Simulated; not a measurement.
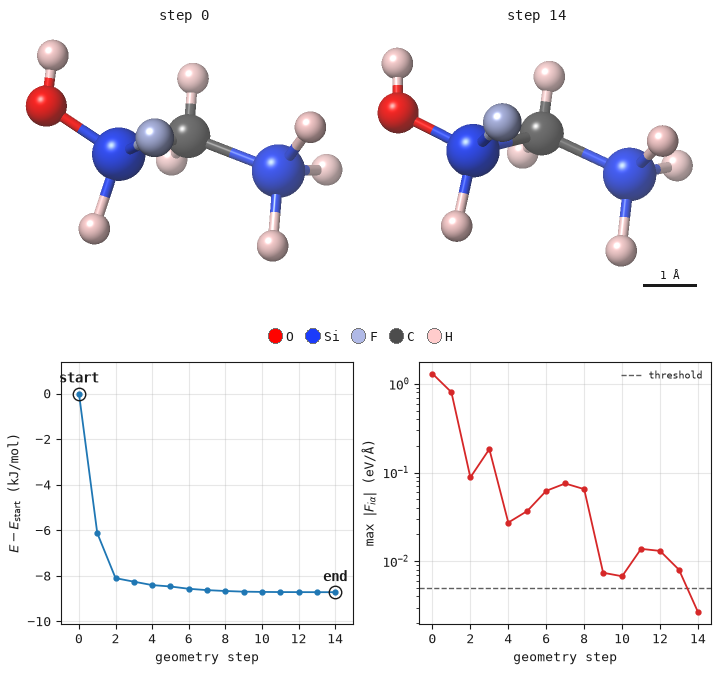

First and last geometry of a relaxation of CH$_{7}$FOSi$_{2}$, with the history of the run. Style: ball-and-stick. Shown from a free direction.

The start comes from PBE-D4/def2-SVP.

Computed with an electronic-structure code, RKS PBE0-D4/def2-TZVP.

Input
```yaml
crystal:
  periodic: [false, false, false]
  atoms:
    - {symbol: O, position_ang: [-2.423773, 1.181365, -0.582106]}
    - {symbol: Si, position_ang: [-1.364480, 0.009942, -0.047757]}
    - {symbol: F, position_ang: [-1.381585, -0.043282, 1.597075]}
    - {symbol: C, position_ang: [0.418868, 0.303835, -0.538557]}
    - {symbol: Si, position_ang: [1.673049, -0.730025, 0.446437]}
    - {symbol: H, position_ang: [-2.189100, 2.103989, -0.380844]}
    - {symbol: H, position_ang: [-1.910278, -1.279698, -0.563543]}
    - {symbol: H, position_ang: [0.524464, 0.077371, -1.621996]}
    - {symbol: H, position_ang: [0.677818, 1.377699, -0.408402]}
    - {symbol: H, position_ang: [3.025370, -0.685115, -0.215029]}
    - {symbol: H, position_ang: [1.225230, -2.166564, 0.500853]}
    - {symbol: H, position_ang: [1.801417, -0.204618, 1.847769]}
basis:
  gaussian: {orbitals: def2-TZVP}
hamiltonian: {xc: pbe0, dispersion: d4}
relax: {f_tol: 0.005, max_steps: 150}
```

Command:
```bash
dft run in.yaml --threads 4 --pin off --events-out ev --progress --plain --max-ram 10444MiB
```

**Did the run converge, and what did it change?**

It converged. The largest moves after the best rigid fit, 0.30 Å, are those of F3 and H7. By element the largest moves are F 0.30 Å, H 0.30 Å, O 0.16 Å, Si 0.10 Å, C 0.09 Å. Among the contacts that change: Si2–F3 1.646 → 1.601 Å, O1–Si2 1.667 → 1.633 Å, C4–Si5 1.901 → 1.878 Å, Si2–C4 1.873 → 1.851 Å. Bond angles that change, for instance: Si2–O1–H6 116.5° → 119.2°. Over 14 geometry steps the energy falls by 8.72 kJ/mol. Largest force component: 1.3 eV/Å at the start, 0.0027 eV/Å at the end. The run took 72 s on 4 threads of Arm Neoverse V1, on a shared host.

```csv
step,"E − E(0), kJ/mol","largest force component, eV/Å"
0,0.00,1.3032
1,-6.13,0.8054
2,-8.10,0.0880
3,-8.26,0.1837
4,-8.41,0.0273
5,-8.47,0.0368
6,-8.57,0.0622
7,-8.63,0.0752
8,-8.67,0.0649
9,-8.69,0.0074
10,-8.71,0.0068
11,-8.71,0.0138
12,-8.72,0.0131
13,-8.72,0.0080
14,-8.72,0.0027
```
